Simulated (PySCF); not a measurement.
# Excited-state calculation, with input and output: InPH6 (part 2 of 2)

InPH6; NEVPT2/LANL08, RHF, core potentials lanl08 (PySCF 2.14.0). The geometry comes from this level: PBE0-D4/def2-TZVP.

Geometry of the input (Å):
```
P  -0.5933  0.0626  -1.0266
In 0.8220  -0.0999  1.3628
H  -1.9975  -0.0772  -1.0218
H  -0.3189  -0.8557  -2.0621
H  -0.5268  1.2405  -1.8008
H  0.0233  1.2408  2.1119
H  2.3761  0.1407  0.6389
H  0.3074  -1.7088  1.7418
```

Output, continued
```
<CAS-nat-orb|mo-hf>  6      6        0.51236061
<CAS-nat-orb|mo-hf>  6      7       -0.43572689
<CAS-nat-orb|mo-hf>  7      6        0.64682325
<CAS-nat-orb|mo-hf>  7      7        0.76181506
<CAS-nat-orb|mo-hf>  8      14      -0.55074428
<CAS-nat-orb|mo-hf>  8      20       0.58195724
<CAS-nat-orb|mo-hf>  9      9        0.55613169
<CAS-nat-orb|mo-hf>  9      22      -0.65893166
<CAS-nat-orb|mo-hf>  10     8        0.93472348
Using density fitting integrals for NEVPT2
Sr    (-1)',   E = -0.00919979587510
Si    (+1)',   E = -0.00022330629769
Sijrs (0)  ,   E = -0.08689303198373
Sijr  (+1) ,   E = -0.00483995117987
Srsi  (-1) ,   E = -0.00377626745133
Srs   (-2) ,   E = -0.03132796366410
Sij   (+2) ,   E = -0.00048615530113
Sir   (0)' ,   E = -0.00241588729551
Nevpt2 Energy = -0.139162359048460

******** <class 'pyscf.mrpt.nevpt2.NEVPT'> ********
NEVPT2 (3e+3e, 6o), ncore = 4, nvir = 50
root = 1
Natural occ [1.99675787 1.91493768 1.0058623  0.99959368 0.0692938  0.01355467]
Natural orbital (expansion on meta-Lowdin AOs) in CAS space
               #1        #2        #3        #4        #5
0  P 3s         -0.07576  -0.09433   0.00305  -0.08919  -0.10580
0  P 4s         -0.02060  -0.02089  -0.00160   0.09235  -0.01103
0  P 5s          0.05099   0.06837  -0.00663   0.25883   0.14686
0  P 3px        -0.00173   0.00278   0.00181   0.00080   0.00143
0  P 3py         0.01899   0.02232   0.00044   0.02460   0.02684
0  P 3pz        -0.04757  -0.03712  -0.01617   0.02485  -0.00203
0  P 4px        -0.01218   0.00561   0.00477   0.00651   0.02521
0  P 4py         0.07880   0.10357  -0.00410   0.04595   0.14043
0  P 4pz        -0.02165  -0.00302  -0.01039   0.05458   0.01441
0  P 5px         0.01584  -0.01496  -0.00895  -0.01215  -0.03176
0  P 5py         0.00685   0.00091   0.00231   0.12401   0.01375
0  P 5pz        -0.00924   0.01386  -0.01153   0.08114   0.03620
1 In 5s          0.45540   0.42843   0.00389  -0.11671   0.58545
1 In 6s         -0.05275  -0.06401   0.00348  -0.11875  -0.05915
1 In 7s         -0.04885  -0.03346  -0.00330   0.10790  -0.25749
1 In 5px         0.00026   0.00728  -0.01416   0.02119  -0.01345
1 In 5py         0.00375  -0.00452  -0.01207  -0.00166   0.02693
1 In 5pz         0.00691   0.00619   0.00620   0.03825   0.01991
1 In 6px         0.02970  -0.04767   0.05062  -0.00423  -0.06203
1 In 6py        -0.05828   0.05877   0.04506  -0.00197   0.07153
1 In 6pz        -0.04164   0.00924  -0.02626  -0.01637   0.00364
1 In 7px         0.04592  -0.07621   0.06446   0.44558  -0.10017
1 In 7py        -0.10355   0.10595   0.06827  -0.04046   0.18037
1 In 7pz        -0.07650   0.04283  -0.05723   0.75336   0.12039
2  H 1s          0.01130  -0.02950   0.02898  -0.10755  -0.06271
2  H 2s         -0.01336  -0.01098  -0.00252   0.08240   0.00478
2  H 3s         -0.00656   0.00098  -0.00484  -0.00415   0.00256
2  H 2px         0.00811   0.00289   0.00388   0.01932   0.00806
2  H 2py         0.00144  -0.00161   0.00004  -0.00058  -0.00146
2  H 2pz         0.01182   0.01486  -0.00091   0.02584   0.02315
3  H 1s         -0.05746  -0.01971   0.00128  -0.08583  -0.04077
3  H 2s         -0.00268   0.00427  -0.00109   0.07500   0.02631
3  H 3s          0.01256   0.00493   0.00049  -0.01319   0.00113
3  H 2px         0.00352   0.00567  -0.00210   0.01638   0.01069
3  H 2py        -0.01337  -0.01100  -0.00097   0.00455  -0.01104
3  H 2pz        -0.00271   0.00294  -0.00065   0.03106   0.00993
4  H 1s         -0.00905  -0.04614  -0.02026  -0.09327  -0.06652
4  H 2s         -0.00088  -0.00151  -0.00244   0.07405   0.01167
4  H 3s          0.00393   0.00941   0.00357  -0.01099   0.00879
4  H 2px        -0.00076   0.00431  -0.00166   0.01785   0.00970
4  H 2py         0.00866   0.01258   0.00284  -0.00872   0.01062
4  H 2pz         0.00648   0.00557  -0.00201   0.03112   0.01527
5  H 1s         -0.85343   0.23672   0.00167  -0.06912   0.29273
5  H 2s          0.05426  -0.04689  -0.00056   0.01158  -0.04433
5  H 3s          0.05496  -0.03294  -0.00106   0.03940  -0.05827
5  H 2px        -0.02664   0.01162   0.00876   0.03838   0.02320
5  H 2py         0.04684  -0.02020   0.00859  -0.00115  -0.03495
5  H 2pz         0.02831  -0.01231  -0.00692   0.06903  -0.01535
6  H 1s         -0.00962  -0.58712   0.69849  -0.00572   0.36680
6  H 2s         -0.01416   0.02312  -0.00573   0.01200   0.20701
6  H 3s         -0.01463   0.02854  -0.03396   0.03399   0.03589
6  H 2px        -0.00588   0.03581  -0.04567   0.04003  -0.00570
6  H 2py        -0.01521   0.02002  -0.00049  -0.00313   0.01663
6  H 2pz        -0.00046  -0.01078   0.01590   0.06583   0.01405
7  H 1s         -0.00804  -0.58668  -0.69661  -0.04096   0.36740
7  H 2s         -0.01810   0.02017   0.00529   0.01531   0.20506
7  H 3s         -0.01397   0.02916   0.03188   0.03552   0.03647
7  H 2px         0.01231  -0.02146  -0.00845   0.03790  -0.00739
7  H 2py         0.00136  -0.03106  -0.04583  -0.00744   0.01512
7  H 2pz        -0.01095   0.01918   0.00873   0.06799   0.01458
               #6
0  P 3s         -0.00843
0  P 4s         -0.00815
0  P 5s          0.00235
0  P 3px         0.00045
0  P 3py         0.00046
0  P 3pz         0.10313
0  P 4px        -0.06866
0  P 4py         0.04064
0  P 4pz         0.07728
0  P 5px         0.06533
0  P 5py        -0.03734
0  P 5pz         0.07061
1 In 5s         -0.00902
1 In 6s         -0.00695
1 In 7s          0.00708
1 In 5px        -0.06690
1 In 5py        -0.06034
1 In 5pz         0.03676
1 In 6px        -0.17405
1 In 6py        -0.15421
1 In 6pz         0.08960
1 In 7px        -0.50702
1 In 7py        -0.45198
1 In 7pz         0.25251
2  H 1s         -0.07877
2  H 2s         -0.00618
2  H 3s          0.03483
2  H 2px        -0.02097
2  H 2py        -0.00333
2  H 2pz         0.00446
3  H 1s          0.00747
3  H 2s         -0.00921
3  H 3s         -0.00215
3  H 2px         0.01309
3  H 2py         0.00357
3  H 2pz         0.00321
4  H 1s          0.04351
4  H 2s          0.01879
4  H 3s         -0.01383
4  H 2px         0.01120
4  H 2py        -0.00204
4  H 2pz        -0.00234
5  H 1s         -0.00210
5  H 2s          0.00352
5  H 3s          0.00127
5  H 2px        -0.06718
5  H 2py        -0.05852
5  H 2pz         0.03643
6  H 1s          0.08730
6  H 2s          0.37797
6  H 3s          0.13388
6  H 2px         0.05826
6  H 2py        -0.04226
6  H 2pz        -0.02778
7  H 1s         -0.08831
7  H 2s         -0.38024
7  H 3s         -0.12969
7  H 2px        -0.02598
7  H 2py         0.07019
7  H 2pz         0.00946
<CAS-nat-orb|mo-hf>  5      4       -0.55762610
<CAS-nat-orb|mo-hf>  5      5        0.41940173
<CAS-nat-orb|mo-hf>  5      6       -0.54570861
<CAS-nat-orb|mo-hf>  5      7        0.46244440
<CAS-nat-orb|mo-hf>  6      4       -0.54944858
<CAS-nat-orb|mo-hf>  6      5        0.45663972
<CAS-nat-orb|mo-hf>  6      6        0.53061852
<CAS-nat-orb|mo-hf>  6      7       -0.45024105
<CAS-nat-orb|mo-hf>  7      6        0.63886645
<CAS-nat-orb|mo-hf>  7      7        0.75216997
<CAS-nat-orb|mo-hf>  8      8        0.94033187
<CAS-nat-orb|mo-hf>  9      14      -0.57197980
<CAS-nat-orb|mo-hf>  9      20       0.58709191
<CAS-nat-orb|mo-hf>  10     9        0.55047313
<CAS-nat-orb|mo-hf>  10     22      -0.64903214
Using density fitting integrals for NEVPT2
Sr    (-1)',   E = -0.01114734187001
Si    (+1)',   E = -0.00040305072773
Sijrs (0)  ,   E = -0.08692054954635
Sijr  (+1) ,   E = -0.00359986524856
Srsi  (-1) ,   E = -0.00760078514749
Srs   (-2) ,   E = -0.02381236028134
Sij   (+2) ,   E = -0.00017707960920
Sir   (0)' ,   E = -0.00290126239011
Nevpt2 Energy = -0.136562294820785

******** <class 'pyscf.mrpt.nevpt2.NEVPT'> ********
NEVPT2 (3e+3e, 6o), ncore = 4, nvir = 50
root = 2
Natural occ [1.96856725 1.92856578 1.03503907 0.98070673 0.05207764 0.03504353]
Natural orbital (expansion on meta-Lowdin AOs) in CAS space
               #1        #2        #3        #4        #5
0  P 3s         -0.12042   0.00214   0.03939  -0.07876  -0.10741
0  P 4s         -0.02842   0.00200  -0.05970   0.07112  -0.00916
0  P 5s          0.08615  -0.00057  -0.14722   0.20908   0.15189
0  P 3px         0.00063   0.00173   0.00205   0.00261   0.00139
0  P 3py         0.02930   0.00098  -0.01201   0.02085   0.02731
0  P 3pz        -0.05983  -0.03242  -0.01223   0.02336  -0.00181
0  P 4px        -0.00507   0.01619   0.00621   0.01270   0.02519
0  P 4py         0.12850  -0.00955  -0.00754   0.04798   0.14104
0  P 4pz        -0.01738  -0.02170  -0.02458   0.05050   0.01518
0  P 5px         0.00134  -0.01990  -0.01015  -0.02283  -0.03170
0  P 5py         0.00677   0.01146  -0.08090   0.09346   0.01637
0  P 5pz         0.00343  -0.02106  -0.03764   0.07331   0.03747
1 In 5s          0.62327   0.00294   0.09486  -0.09620   0.58362
1 In 6s         -0.08327   0.00163   0.06451  -0.09809  -0.06144
1 In 7s         -0.05715  -0.00180  -0.06832   0.09097  -0.25544
1 In 5px         0.00538  -0.00239  -0.00992   0.01997  -0.01301
1 In 5py        -0.00039  -0.00198  -0.00299  -0.00489   0.02707
1 In 5pz         0.00960   0.00098  -0.02359   0.02925   0.02064
1 In 6px        -0.01082   0.07855  -0.04098  -0.03866  -0.06098
1 In 6py        -0.00274   0.06983   0.06793   0.04951   0.07021
1 In 6pz        -0.02427  -0.04111   0.03713   0.01017   0.00258
1 In 7px        -0.01420   0.15814  -0.35032   0.28987  -0.08908
1 In 7py        -0.00426   0.14093   0.14606   0.05999   0.17744
1 In 7pz        -0.01973  -0.07982  -0.40834   0.63746   0.13383
2  H 1s         -0.01282   0.03896   0.04387  -0.10203  -0.06429
2  H 2s         -0.01649   0.00052  -0.05115   0.06471   0.00641
2  H 3s         -0.00416  -0.01063   0.00661   0.00017   0.00234
2  H 2px         0.00807   0.00777  -0.01452   0.01265   0.00854
2  H 2py        -0.00005   0.00057  -0.00134  -0.00180  -0.00143
2  H 2pz         0.01899  -0.00099  -0.01341   0.02157   0.02364
3  H 1s         -0.05621  -0.00210   0.07197  -0.05033  -0.04299
3  H 2s          0.00162   0.00227  -0.04279   0.06115   0.02774
3  H 3s          0.01243   0.00052   0.00459  -0.01346   0.00096
3  H 2px         0.00658  -0.00383  -0.00869   0.01374   0.01098
3  H 2py        -0.01722  -0.00145  -0.00244   0.00441  -0.01098
3  H 2pz         0.00030  -0.00041  -0.01624   0.02657   0.01048
4  H 1s         -0.03884  -0.02946   0.03517  -0.08874  -0.06800
4  H 2s         -0.00099  -0.00370  -0.04684   0.05709   0.01315
4  H 3s          0.00917   0.00554   0.01052  -0.00605   0.00852
4  H 2px         0.00254  -0.00305  -0.00817   0.01612   0.00999
4  H 2py         0.01481   0.00293   0.00846  -0.00489   0.01040
4  H 2pz         0.00881  -0.00084  -0.01948   0.02381   0.01591
5  H 1s         -0.46381  -0.00017   0.63399   0.42506   0.27767
5  H 2s          0.00788  -0.00083  -0.06370  -0.03587  -0.04285
5  H 3s          0.01818  -0.00027  -0.07403  -0.00815  -0.05637
5  H 2px        -0.01125   0.02065  -0.00286   0.04639   0.02357
5  H 2py         0.02050   0.01813  -0.03616  -0.03053  -0.03407
5  H 2pz         0.01300  -0.01114  -0.06593   0.03576  -0.01349
6  H 1s         -0.40875   0.67372  -0.30621  -0.28354   0.37284
6  H 2s          0.00529  -0.06781   0.01841   0.02514   0.20628
6  H 3s          0.00909  -0.05476   0.00295   0.04624   0.03590
6  H 2px         0.02056  -0.05366  -0.00256   0.05085  -0.00543
6  H 2py         0.00247   0.00642   0.02181   0.01327   0.01619
6  H 2pz        -0.00711   0.02186  -0.04683   0.04595   0.01552
7  H 1s         -0.40610  -0.67367  -0.30635  -0.28464   0.37369
7  H 2s          0.00031   0.06835   0.01675   0.02789   0.20529
7  H 3s          0.00989   0.05372   0.00301   0.04616   0.03679
7  H 2px        -0.00526  -0.00312  -0.04295   0.01441  -0.00618
7  H 2py        -0.02022  -0.05698  -0.01408  -0.01975   0.01528
7  H 2pz         0.00568   0.00870  -0.02567   0.06601   0.01557
               #6
0  P 3s         -0.00830
0  P 4s         -0.00793
0  P 5s          0.00247
0  P 3px         0.00075
0  P 3py         0.00066
0  P 3pz         0.09914
0  P 4px        -0.06687
0  P 4py         0.03976
0  P 4pz         0.07475
0  P 5px         0.06287
0  P 5py        -0.03591
0  P 5pz         0.06812
1 In 5s         -0.00805
1 In 6s         -0.00685
1 In 7s          0.00659
1 In 5px        -0.06825
1 In 5py        -0.06148
1 In 5pz         0.03746
1 In 6px        -0.16339
1 In 6py        -0.14459
1 In 6pz         0.08396
1 In 7px        -0.48767
1 In 7py        -0.43447
1 In 7pz         0.24287
2  H 1s         -0.07342
2  H 2s         -0.00616
2  H 3s          0.03354
2  H 2px        -0.01996
2  H 2py        -0.00329
2  H 2pz         0.00439
3  H 1s          0.00717
3  H 2s         -0.00892
3  H 3s         -0.00210
3  H 2px         0.01265
3  H 2py         0.00336
3  H 2pz         0.00320
4  H 1s          0.03910
4  H 2s          0.01845
4  H 3s         -0.01308
4  H 2px         0.01086
4  H 2py        -0.00157
4  H 2pz        -0.00249
5  H 1s         -0.00180
5  H 2s          0.00338
5  H 3s          0.00118
5  H 2px        -0.06462
5  H 2py        -0.05634
5  H 2pz         0.03506
6  H 1s          0.20185
6  H 2s          0.37212
6  H 3s          0.12662
6  H 2px         0.05008
6  H 2py        -0.04176
6  H 2pz        -0.02449
7  H 1s         -0.20180
7  H 2s         -0.37384
7  H 3s         -0.12246
7  H 2px        -0.02687
7  H 2py         0.06165
7  H 2pz         0.01107
<CAS-nat-orb|mo-hf>  5      4       -0.78214025
<CAS-nat-orb|mo-hf>  5      5        0.61785158
<CAS-nat-orb|mo-hf>  6      6        0.64626166
<CAS-nat-orb|mo-hf>  6      7        0.76227401
<CAS-nat-orb|mo-hf>  7      6        0.60579825
<CAS-nat-orb|mo-hf>  7      7       -0.51367793
<CAS-nat-orb|mo-hf>  7      8       -0.56645292
<CAS-nat-orb|mo-hf>  8      6        0.46060317
<CAS-nat-orb|mo-hf>  8      8        0.74979182
<CAS-nat-orb|mo-hf>  9      14      -0.57324774
<CAS-nat-orb|mo-hf>  9      20       0.58681221
<CAS-nat-orb|mo-hf>  10     9        0.55610070
<CAS-nat-orb|mo-hf>  10     22      -0.65906180
Using density fitting integrals for NEVPT2
Sr    (-1)',   E = -0.02235721028362
Si    (+1)',   E = -0.00024998770336
Sijrs (0)  ,   E = -0.08695878848696
Sijr  (+1) ,   E = -0.00355477887433
Srsi  (-1) ,   E = -0.00764600772607
Srs   (-2) ,   E = -0.01913762129431
Sij   (+2) ,   E = -0.00018674820235
Sir   (0)' ,   E = -0.00333483760331
Nevpt2 Energy = -0.143425980174309
E(NEVPT2) = -11.726160295
state  energy (Eh)  excitation (eV)
  0     -11.72616030    0.0000
  1     -11.48699059    6.5081
  2     -11.48408922    6.5871
```

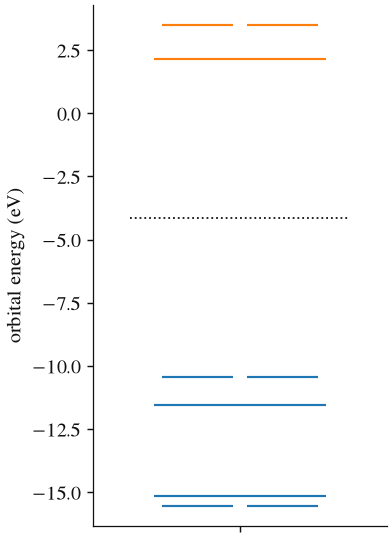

**Figure 1.** Orbital energies near the frontier (SCF reference); the dotted line parts filled from empty levels, and levels within 0.02 eV of each other stand side by side. Highest filled −10.45 eV, lowest empty 2.15 eV, 12.60 eV apart.

Summary

| quantity | value |
| --- | --- |
| outcome | converged |
| total energy | −11.726160 hartree |
| SCF energy | −11.559031 hartree |
| correlation energy | −0.167129 hartree |
| basis functions | 60 |
| HOMO of the SCF reference | −10.45 eV |
| LUMO of the SCF reference | 2.15 eV |
| wall time | 38 s |
| peak memory | 0.16 GiB |

Notes

Settings noted for this run: tied set to false; cart set to true; diis_space set to 12; shift set to 0.1.

Hardware: one thread of Arm Neoverse V2. The host was shared with other jobs.
